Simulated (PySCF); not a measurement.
## Electronic structure of C$_{2}$H$_{6}$F$_{2}$OSi in real space

The calculation's input:

```
{"job": {"kind": "uv", "xc": "CAM-B3LYP", "basis": "def2-SVPD", "nstates": 8, "ntriplets": 3}, "charge": 0, "multiplicity": 1}
O      2.537479     0.065384     0.430318
Si     1.099800     0.612261    -0.079134
C     -0.283295    -0.514694     0.663556
F     -0.175240    -1.776270     0.073747
C     -1.684024     0.020265     0.447378
F     -1.767916     0.757465    -0.711902
H      2.815704    -0.839514     0.306948
H      0.963521     0.546156    -1.527451
H      1.013883     1.921787     0.545681
H     -0.144933    -0.700075     1.734330
H     -2.414388    -0.790351     0.359199
H     -1.959393     0.696899     1.260741
```

Run with:

```sh
OMP_NUM_THREADS=1 python probes_run.py task.json out
```

Geometry: GFN2-xTB.

These are results of CAM-B3LYP/def2-SVPD, SCF density, gas phase (PySCF 2.14.0), not measurements.

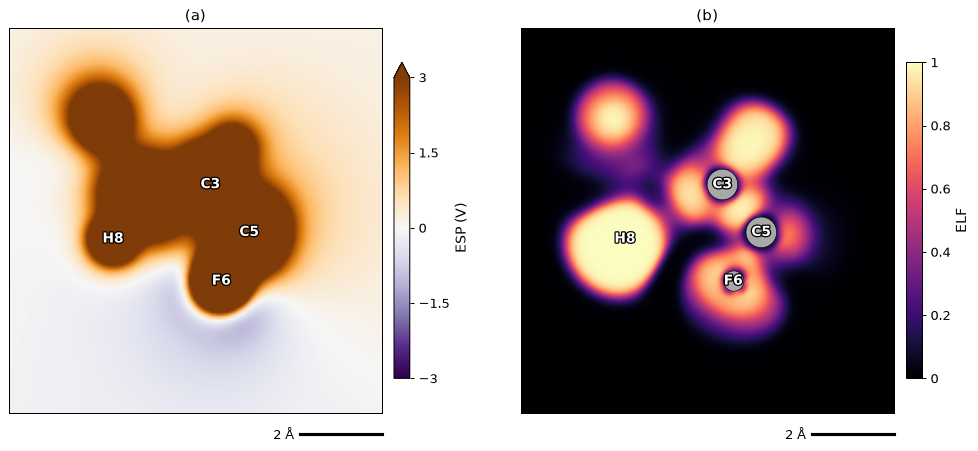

Figure 1. (a) molecular electrostatic potential; (b) ELF on the plane of atoms C3, C5 and F6. Grey discs cover the atomic cores in the ELF map.

**What does the map show?**

The section cuts through C, F and H sites. C–F (1.38 Å): the ELF peaks at about 0.85 between the atoms: a shared but strongly polarised pair. C–C (1.51 Å): the ELF peaks at about 0.95 between the atoms, as expected for a shared electron pair. The ELF also peaks beside F6, away from the bonds: lone-pair regions. In this plane, outside the dense part of the molecule, the potential is most negative (−1.0 V) near F6.

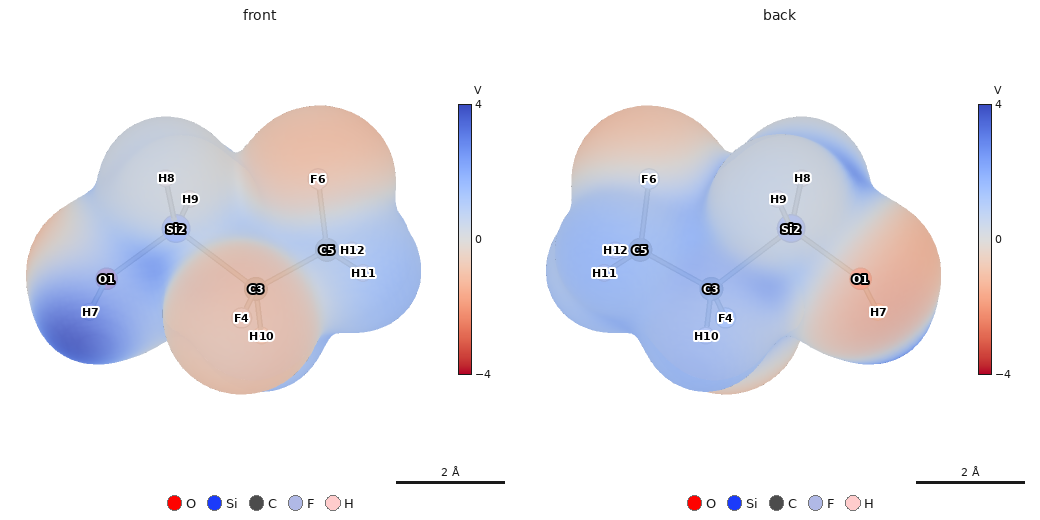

Figure 2. The molecular electrostatic potential painted on the density surface at 0.004 e/bohr³, seen from the front and from behind; red is negative and blue positive.

**Where is the surface potential most negative and most positive?**

The most negative region (about −1.4 V) lies over O1, the most positive (about +3.4 V) over H7. O1 is a likely acceptor of a hydrogen bond.

**What dipole moment does the calculation give?**

Its dipole moment is 1.65 D.

Cost: the TDDFT CAM-B3LYP/def2-SVPD run behind this (12 atoms in its input) took 30 s of wall time on one thread of Arm Neoverse V1, with a peak memory of 0.76 GiB. The host was shared, so the time is rough.
